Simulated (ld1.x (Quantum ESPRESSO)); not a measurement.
**Pseudopotential generation for Cs**

- system: caesium (Cs, Z = 55), core [Xe], reference valence 5d1 6s0 6p0, valence charge 1.
- method: PAW potential, PBE, scalar-relativistic, made with ld1.x (Quantum ESPRESSO) 7.5

### The input
```
 &input
   title='Cs', zed=55., rel=1, dft='PBE', iswitch=3,
   config='[Xe] 5d1 6s0 6p0',
   nld=3, rlderiv=4.50, eminld=-2.0, emaxld=5.0, deld=0.02
 /
 &inputp
   pseudotype=3, lpaw=.true., tm=.true., lloc=-1, rcloc=3.00,
   nlcc=.false.,
   which_augfun='BESSEL', rmatch_augfun=2.40,
   file_pseudopw='Cs.UPF', file_wfcaegen='ae.wfc', file_wfcncgen='nc.wfc', file_beta='beta', file_chi='chi', file_wfcusgen='us.wfc'
 /
6
6S  1  0   0.00   0.00  3.30  4.05  0.0
6S  1  0   0.00   0.40  3.30  4.05  0.0
6P  2  1   0.00   0.00  3.30  3.85  0.0
6P  2  1   0.00   2.05  3.30  3.85  0.0
5D  3  2   1.00   0.00  3.90  4.14  0.0
5D  3  2   0.00   1.25  3.90  4.14  0.0
 &test
   configts(1)='5d1 6s0 6p0'
 /
```

### Input of the test run
```
 &input
   title='Cs', zed=55., rel=1, dft='PBE', iswitch=2,
   config='[Xe] 5d1 6s0 6p0'
 /
 &test
   file_pseudo='Cs.UPF', nconf=5,
   configts(1)='5d1 6s0 6p0',
   configts(2)='5d0 6s1 6p0',
   configts(3)='5d0 6s0.5 6p0',
   configts(4)='5d0 6s0 6p1',
   configts(5)='5d0.5 6s0.5 6p0'
 /
```

Hardware: 1 CPU thread, shared host.

Run as:
```bash
ld1.x < Cs.in > Cs.out
```

### The program's output
```
     Program LD1 v.7.5
     --------------------------- All-electron run ----------------------------

     Cs
     scalar relativistic calculation

     atomic number is 55.00
     dft =PBE   lsd =0 sic =0 latt =0  beta=0.20 tr2=1.0E-14
     Exchange-correlation= PBE
                           (   1   4   3   4   0   0   0)
     mesh =1251 r(mesh) = 101.25750 a.u. xmin = -7.00 dx = 0.01250
     1 Ry =  13.60569312 eV, c = 137.03599908

     n l     nl                  e(Ry)          e(Ha)          e(eV)
     1 0     1S 1( 2.00)     -2631.2787     -1315.6394    -35800.3710
     2 0     2S 1( 2.00)      -412.7526      -206.3763     -5615.7848
     2 1     2P 1( 6.00)      -370.2473      -185.1236     -5037.4705
     3 0     3S 1( 2.00)       -85.8197       -42.9098     -1167.6361
     3 1     3P 1( 6.00)       -72.1430       -36.0715      -981.5558
     4 0     4S 1( 2.00)       -16.2043        -8.1022      -220.4710
     4 1     4P 1( 6.00)       -11.8324        -5.9162      -160.9881
     3 2     3D 1(10.00)       -52.0748       -26.0374      -708.5131
     5 0     5S 1( 2.00)        -1.9752        -0.9876       -26.8739
     5 1     5P 1( 6.00)        -1.0059        -0.5030       -13.6863
     4 2     4D 1(10.00)        -5.4697        -2.7349       -74.4193
     5 2     5D 1( 1.00)        -0.0424        -0.0212        -0.5763
     6 0     6S 1( 0.00)        -0.1630        -0.0815        -2.2173
     6 1     6P 1( 0.00)        -0.0693        -0.0346        -0.9427

     final scf error:  7.4E-15 reached in  31 iterations

     Etot =  -15573.744747 Ry,   -7786.872374 Ha, -211891.591804 eV

     Ekin =   16409.194871 Ry,    8204.597435 Ha,  223258.469804 eV
     Encl =  -37687.148694 Ry,  -18843.574347 Ha, -512759.779816 eV
     Eh   =    6088.207858 Ry,    3044.103929 Ha,   82834.287784 eV
     Exc  =    -383.998781 Ry,    -191.999391 Ha,   -5224.569576 eV

     normalization and overlap integrals

     s(1S/1S) =  1.000000  <r> =   0.0261  <r2> =    0.0009  r(max) =   0.0169
     s(2S/2S) =  1.000000  <r> =   0.1121  <r2> =    0.0148  r(max) =   0.0947
     s(2P/2P) =  1.000000  <r> =   0.0982  <r2> =    0.0118  r(max) =   0.0765
     s(3S/3S) =  1.000000  <r> =   0.2990  <r2> =    0.1022  r(max) =   0.2739
     s(3P/3P) =  1.000000  <r> =   0.2970  <r2> =    0.1023  r(max) =   0.2672
     s(4S/4S) =  1.000000  <r> =   0.6947  <r2> =    0.5447  r(max) =   0.6409
     s(4P/4P) =  1.000000  <r> =   0.7394  <r2> =    0.6220  r(max) =   0.6738
     s(3D/3D) =  1.000000  <r> =   0.2736  <r2> =    0.0884  r(max) =   0.2215
     s(5S/5S) =  1.000000  <r> =   1.7428  <r2> =    3.4257  r(max) =   1.5375
     s(5P/5P) =  1.000000  <r> =   2.0906  <r2> =    4.9933  r(max) =   1.7863
     s(4D/4D) =  1.000000  <r> =   0.8365  <r2> =    0.8148  r(max) =   0.7172
     s(5D/5D) =  1.000000  <r> =   6.7464  <r2> =   60.0071  r(max) =   3.4648
     s(6S/6S) =  1.000000  <r> =   5.7876  <r2> =   38.5589  r(max) =   4.6770
     s(6P/6P) =  1.000000  <r> =   8.5957  <r2> =   84.6344  r(max) =   7.3351

     ------------------------ End of All-electron run ------------------------

     --------------------- Generating PAW atomic setup --------------------

      Generating local potential from pseudized AE potential:
      Matching radius rcloc =   3.0000

      Local pseudo, rcloc= 2.982 Estimated cut-off energy=     2.82 Ry

      Computing core charge for PAW:

       r > 3.98 : true rho core
       r < 3.98 : rho core = a sin(br)/r    a=   0.18  b=   0.70

      Integrated core pseudo-charge :   1.23
      Wfc-us  6S rcutus= 4.026  Estimated cut-off energy=     7.46 Ry
      Wfc-us  6S rcutus= 4.026  Estimated cut-off energy=     3.40 Ry
      Wfc-us  6P rcutus= 3.829  Estimated cut-off energy=    11.14 Ry
      Wfc-us  6P rcutus= 3.829  Estimated cut-off energy=     7.70 Ry
      Wfc-us  5D rcutus= 4.127  Estimated cut-off energy=     6.54 Ry
      Wfc-us  5D rcutus= 4.127  Estimated cut-off energy=     6.07 Ry

     Required augmentation: BESSEL   radius:    2.400000
     Suggested rho cutoff for augmentation:  17.08 Ry

     Estimated PAW energy = -383.876624 Ryd

     The PAW screened D coefficients
     1.49240    -0.39740     0.00000     0.00000     0.00000     0.00000
    -0.39740     0.25241     0.00000     0.00000     0.00000     0.00000
     0.00000     0.00000     0.08840    -0.12480     0.00000     0.00000
     0.00000     0.00000    -0.12480     0.33839     0.00000     0.00000
     0.00000     0.00000     0.00000     0.00000    -0.00461     0.01294
     0.00000     0.00000     0.00000     0.00000     0.01294     0.18883

     The PAW descreened D coefficients (US)
    -0.79111     0.34733     0.00000     0.00000     0.00000     0.00000
     0.34733     0.24889     0.00000     0.00000     0.00000     0.00000
     0.00000     0.00000    -0.47005     0.27781     0.00000     0.00000
     0.00000     0.00000     0.27781     0.62499     0.00000     0.00000
     0.00000     0.00000     0.00000     0.00000     0.27652     0.50907
     0.00000     0.00000     0.00000     0.00000     0.50907     0.92394

     ------------------- End of pseudopotential generation -------------------

     --------------------------- All-electron run ----------------------------

     Cs
     scalar relativistic calculation

     atomic number is 55.00
     dft = SLA  PW   PBX  PBC   lsd =0 sic =0 latt =0  beta=0.20 tr2=1.0E-14
     Exchange-correlation=  SLA  PW   PBX  PBC
                           (   1   4   3   4   0   0   0)
     mesh =1251 r(mesh) = 101.25750 a.u. xmin = -7.00 dx = 0.01250
     1 Ry =  13.60569312 eV, c = 137.03599908

     n l     nl                  e(Ry)          e(Ha)          e(eV)
     1 0     1S 1( 2.00)     -2631.2787     -1315.6394    -35800.3710
     2 0     2S 1( 2.00)      -412.7526      -206.3763     -5615.7848
     2 1     2P 1( 6.00)      -370.2473      -185.1236     -5037.4705
     3 0     3S 1( 2.00)       -85.8197       -42.9098     -1167.6361
     3 1     3P 1( 6.00)       -72.1430       -36.0715      -981.5558
     4 0     4S 1( 2.00)       -16.2043        -8.1022      -220.4710
     4 1     4P 1( 6.00)       -11.8324        -5.9162      -160.9881
     3 2     3D 1(10.00)       -52.0748       -26.0374      -708.5131
     5 0     5S 1( 2.00)        -1.9752        -0.9876       -26.8739
     5 1     5P 1( 6.00)        -1.0059        -0.5030       -13.6863
     4 2     4D 1(10.00)        -5.4697        -2.7349       -74.4193
     5 2     5D 1( 1.00)        -0.0424        -0.0212        -0.5763
     6 0     6S 1( 0.00)        -0.1630        -0.0815        -2.2173
     6 1     6P 1( 0.00)        -0.0693        -0.0346        -0.9427

     final scf error:  7.4E-15 reached in  31 iterations

     Etot =  -15573.744747 Ry,   -7786.872374 Ha, -211891.591804 eV

     Ekin =   16409.194871 Ry,    8204.597435 Ha,  223258.469804 eV
     Encl =  -37687.148694 Ry,  -18843.574347 Ha, -512759.779816 eV
     Eh   =    6088.207858 Ry,    3044.103929 Ha,   82834.287784 eV
     Exc  =    -383.998781 Ry,    -191.999391 Ha,   -5224.569576 eV

     normalization and overlap integrals

     s(1S/1S) =  1.000000  <r> =   0.0261  <r2> =    0.0009  r(max) =   0.0169
     s(2S/2S) =  1.000000  <r> =   0.1121  <r2> =    0.0148  r(max) =   0.0947
     s(2P/2P) =  1.000000  <r> =   0.0982  <r2> =    0.0118  r(max) =   0.0765
     s(3S/3S) =  1.000000  <r> =   0.2990  <r2> =    0.1022  r(max) =   0.2739
     s(3P/3P) =  1.000000  <r> =   0.2970  <r2> =    0.1023  r(max) =   0.2672
     s(4S/4S) =  1.000000  <r> =   0.6947  <r2> =    0.5447  r(max) =   0.6409
     s(4P/4P) =  1.000000  <r> =   0.7394  <r2> =    0.6220  r(max) =   0.6738
     s(3D/3D) =  1.000000  <r> =   0.2736  <r2> =    0.0884  r(max) =   0.2215
     s(5S/5S) =  1.000000  <r> =   1.7428  <r2> =    3.4257  r(max) =   1.5375
     s(5P/5P) =  1.000000  <r> =   2.0906  <r2> =    4.9933  r(max) =   1.7863
     s(4D/4D) =  1.000000  <r> =   0.8365  <r2> =    0.8148  r(max) =   0.7172
     s(5D/5D) =  1.000000  <r> =   6.7464  <r2> =   60.0071  r(max) =   3.4648
     s(6S/6S) =  1.000000  <r> =   5.7876  <r2> =   38.5589  r(max) =   4.6770
     s(6P/6P) =  1.000000  <r> =   8.5957  <r2> =   84.6344  r(max) =   7.3351

     ------------------------ End of All-electron run ------------------------

     Computing logarithmic derivative in   4.47692

       Warning: n=1, l=0 expected 0 nodes, found 1
       Setting wfc to zero for this iteration
       (This warning will only be printed once per wavefunction)

       Zero norm: self consistency problem; state:  2 (l=  0, j=0.0)

       Warning: n=2, l=1 expected 0 nodes, found 1
       Setting wfc to zero for this iteration
       (This warning will only be printed once per wavefunction)

       Zero norm: self consistency problem; state:  3 (l=  1, j=0.0)
     Computing logarithmic derivative in   4.47692
     Computing the partial wave expansion
     R is outside the sphere for l=    0 j= 0.00
     R is outside the sphere for l=    0 j= 0.00
     R is outside the sphere for l=    1 j= 0.00
     R is outside the sphere for l=    1 j= 0.00
     R is outside the sphere for l=    2 j= 0.00
     R is outside the sphere for l=    2 j= 0.00

     ---------------------- Testing the pseudopotential ----------------------

     Cs
     scalar relativistic calculation

     atomic number is 55.00   valence charge is  1.00
     dft = SLA  PW   PBX  PBC   lsd =0 sic =0 latt =0  beta=0.20 tr2=1.0E-14
     mesh =1251 r(mesh) = 101.25750 xmin = -7.00 dx = 0.01250

     n l     nl             e AE (Ry)        e PS (Ry)    De AE-PS (Ry)
     3 2     5D   1( 1.00)       -0.04236       -0.04258        0.00022
     1 0     6S   1( 0.00)       -0.16297       -0.16297        0.00000
     2 1     6P   1( 0.00)       -0.06929       -0.06929        0.00000

     eps = 4.6E-16  iter = 15

     Etot =  -15573.744747 Ry,   -7786.872374 Ha, -211891.591804 eV
     Etotps =  -383.875050 Ry,    -191.937525 Ha,   -5222.886127 eV

     Ekin =       0.983283 Ry,       0.491642 Ha,      13.378252 eV
     Encl =      -1.003465 Ry,      -0.501733 Ha,     -13.652839 eV
     Ehrt =       0.137250 Ry,       0.068625 Ha,       1.867380 eV
     Ecxc =    -383.992118 Ry,    -191.996059 Ha,   -5224.478920 eV

     ---------------------- End of pseudopotential test ----------------------
```

### Output of the test run (extracts)
```
     ---------------------- Testing the pseudopotential ----------------------

     Cs
     scalar relativistic calculation

     atomic number is 55.00   valence charge is  1.00
     dft =SLA  PW   PBX  PBC   lsd =0 sic =0 latt =0  beta=0.20 tr2=1.0E-14
     mesh =1251 r(mesh) = 101.25750 xmin = -7.00 dx = 0.01250

     n l     nl             e AE (Ry)        e PS (Ry)    De AE-PS (Ry)
     3 2     5D   1( 1.00)       -0.04236       -0.04258        0.00022
     1 0     6S   1( 0.00)       -0.16297       -0.16297        0.00000
     2 1     6P   1( 0.00)       -0.06929       -0.06929        0.00000

     eps = 4.6E-16  iter = 15

     Etot =  -15573.744747 Ry,   -7786.872374 Ha, -211891.591804 eV
     Etotps =  -383.875050 Ry,    -191.937525 Ha,   -5222.886127 eV

     Ekin =       0.983283 Ry,       0.491642 Ha,      13.378252 eV
     Encl =      -1.003465 Ry,      -0.501733 Ha,     -13.652839 eV
     Ehrt =       0.137250 Ry,       0.068625 Ha,       1.867380 eV
     Ecxc =    -383.992118 Ry,    -191.996059 Ha,   -5224.478920 eV

     ---------------------- End of pseudopotential test ----------------------
```

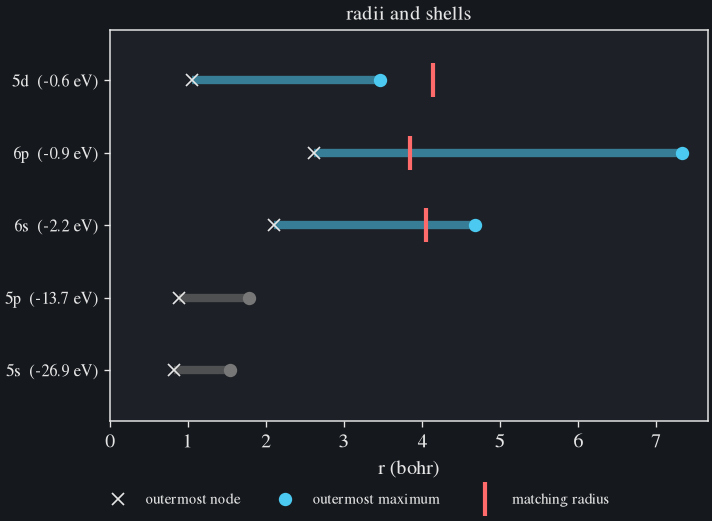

*Outer shells of the all-electron reference atom: each bar runs from the outermost node (or the nucleus) to the outermost maximum of u(r); the tick is the radius chosen for the pseudo-wave. Shells without a tick have no pseudo-wave of their own. Levels, nodes and maxima are from ld1.x, scalar-relativistic.*

- Radii against the shells: 6s: 4.05 bohr, between node and maximum; 6p: 3.85 bohr, between node and maximum; 5d: 4.14 bohr, outside the maximum. The s and p channels couldn't be tested for ghost states or cutoffs, since the overlap operator isn't positive definite there.

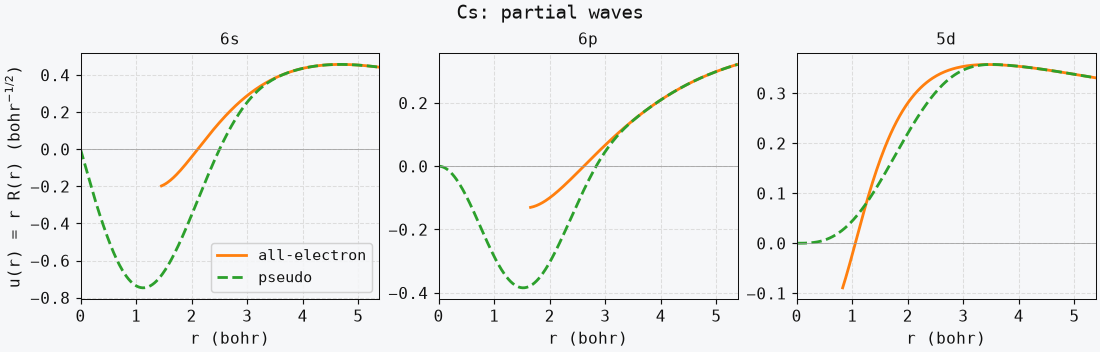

*All-electron valence functions (solid) with their pseudo partners (dashed). The innermost oscillations of some all-electron curves aren't drawn. Reference configuration 5d1 6s0 6p0.*

- Matching radii: 6s at 4.05 bohr; 6p at 3.85 bohr; 5d at 4.14 bohr. The curves merge smoothly, so the plot gives these only roughly.
- Nodes of the pseudo-waves: 6s has a node at about 2.5 bohr; 6p has a node at about 2.8 bohr; 5d has no node. The node in 6s and 6p is a flaw: the lowest valence state of a channel should be nodeless. The potential isn't sound: its overlap operator has a negative eigenvalue, -0.61.

### Key numbers

- outcome: generated, but the overlap operator is not positive, so unusable; ld1.x warns of wrong node counts
- configuration tests: test run stopped at test 1 of 4 (negative rho)
- lowest eigenvalue of the overlap operator S in a Bessel basis (separate test): -0.61 (p channel); it is negative, so in a basis up to 400 Ry S is not positive definite
- range over which the phases arctan(r u′/u) at the test radius agree within 0.05 rad (a looser test near the poles than one of phase shifts): s: not judged, since its reference level lies on a steep step; p: between about -0.7 and 0.1 Ry; d: up to about 2.7 Ry
- wall time: 1 s

### Remarks

The scattering phases part by more than π/2 and stay apart in s from about 0.5 Ry: a level there is either far displaced or one that only the pseudo-atom has. The s and p channels couldn't be tested for ghost states or cutoffs, since the overlap operator isn't positive definite there. ld1.x warns that it found 1 node in place of 0 for 6s and 1 node in place of 0 for 6p. It picks states by counting nodes, so it can end on another state than the one meant. The reference test prints no difference at all for these shells, which can mean that ld1.x kept the all-electron value without solving for the state.
